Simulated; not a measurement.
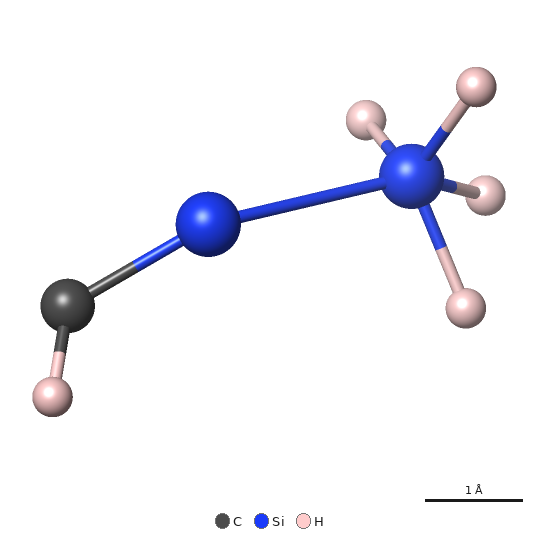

The picture shows the input geometry.

The calculation was set up as follows.

```yaml
crystal:
  periodic: [false, false, false]
  atoms:
    - {symbol: C, position_ang: [-1.133250, 1.301573, -1.215993]}
    - {symbol: Si, position_ang: [0.041012, 0.192339, -0.729060]}
    - {symbol: Si, position_ang: [0.940589, -1.097342, 1.067915]}
    - {symbol: H, position_ang: [0.720300, -1.458542, 2.423425]}
    - {symbol: H, position_ang: [-0.910501, 2.365466, -1.304117]}
    - {symbol: H, position_ang: [1.287239, -0.006248, 2.004291]}
    - {symbol: H, position_ang: [2.070771, -1.840837, 0.484037]}
    - {symbol: H, position_ang: [-0.255217, -1.893334, 1.420434]}
basis:
  gaussian: {orbitals: def2-SVP}
total_charge: 1
hamiltonian: {xc: pbe, dispersion: d4}
relax: {f_tol: 0.03, max_steps: 250}
```

Command:

```sh
dft run in.yaml --threads 2 --pin off --events-out ev --progress --plain --max-ram 4352MiB
```

Output (its end):

```
mean field -16847.51247881 eV, -619.1346639423 hartree, gradient 1.1e-5 eV, S^2 0.000000; 1 other end points of the search recorded, 0 dependent functions left out
the calculation of the forces begins
reference -16847.51251316 eV, -619.1346652046 hartree; 19, 19 occupied and 56, 56 virtual orbitals, 840 factors
Total energy: -16847.67634518 eV, -619.1406859203 hartree
Atom 0 at     0.007186     0.440695    -0.535419 Å, force     0.006272     0.003487     0.007837 eV/Å
Atom 1 at     0.036078    -0.069717    -2.223566 Å, force    -0.002343    -0.002271    -0.008929 eV/Å
Atom 2 at     0.982095    -0.204762     0.802940 Å, force    -0.012768     0.004473     0.007923 eV/Å
Atom 3 at    -0.093813    -1.694873     2.133018 Å, force     0.002964     0.001676     0.001223 eV/Å
Atom 4 at    -0.601443     1.337528    -0.277864 Å, force     0.002004    -0.005600     0.000892 eV/Å
Atom 5 at     1.139099     0.539638     2.083514 Å, force     0.001121     0.001953     0.000488 eV/Å
Atom 6 at     1.899702    -1.353601     0.562660 Å, force     0.004966    -0.004697    -0.005670 eV/Å
Atom 7 at    -0.607962    -1.431833     1.605648 Å, force    -0.002217     0.000978    -0.003764 eV/Å
Dipole moment:    -0.038915    -0.168819     0.243038 e Å
```

Run time: the calculation behind this (8 atoms in its input) took 30 s of wall time on 2 threads of Arm Neoverse V1. The host was shared with other jobs. The program was a development build.
